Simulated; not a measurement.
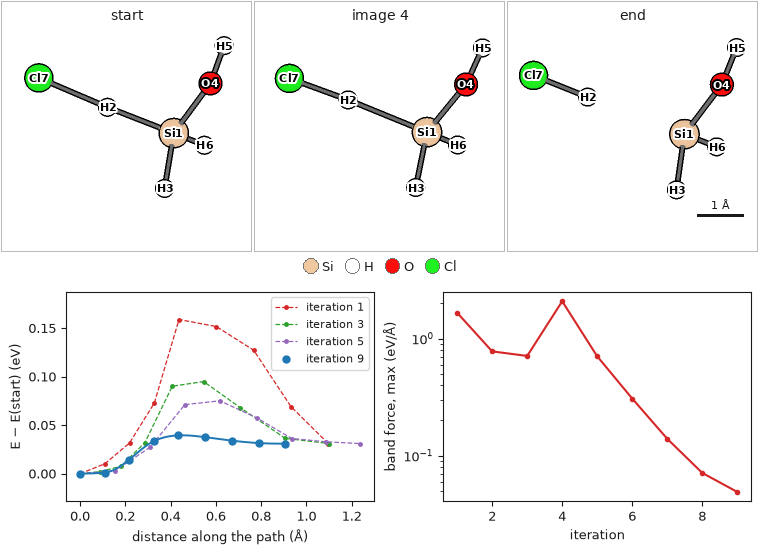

A nudged-elastic-band calculation for SiH$_{4}$OCl (multiplicity 2). Images are numbered from 0 (start) to 8 (end). The plot follows the band through its iterations. A ball-and-stick model, seen at a tilt.

The calculation used an electronic-structure code, UKS B3LYP/def2-mTZVP. Set-up: 7 movable images; climbing image; force threshold 0.05 eV/Å; iteration limit 60; starting path through a guess of the saddle point.

Q: Judge this run.

A: The result is final at these settings. The band converged in 9 iterations. The largest component of the band force went from 1.7 to 0.049 eV/Å. The climbing image converged on the top of the path. Its vibrational analysis gives one imaginary mode (156i cm⁻¹), as a transition state must have. So low a barrier is close to what the force threshold can resolve. The first iteration put the highest image at 0.159 eV. Forward barrier 0.039 eV, backward barrier 0.008 eV, with image 4 at the top; the reaction energy is +0.031 eV.

Wall times: B3LYP/def2-mTZVP vibrational analysis, 60 s; B3LYP/def2-mTZVP path search (7 atoms), 2.7 min. They ran on 2 threads of Intel Xeon Platinum 8259CL (Skylake/Cascade Lake). This isn't a like-for-like benchmark. The hosts were shared with other jobs. The program was a development build.
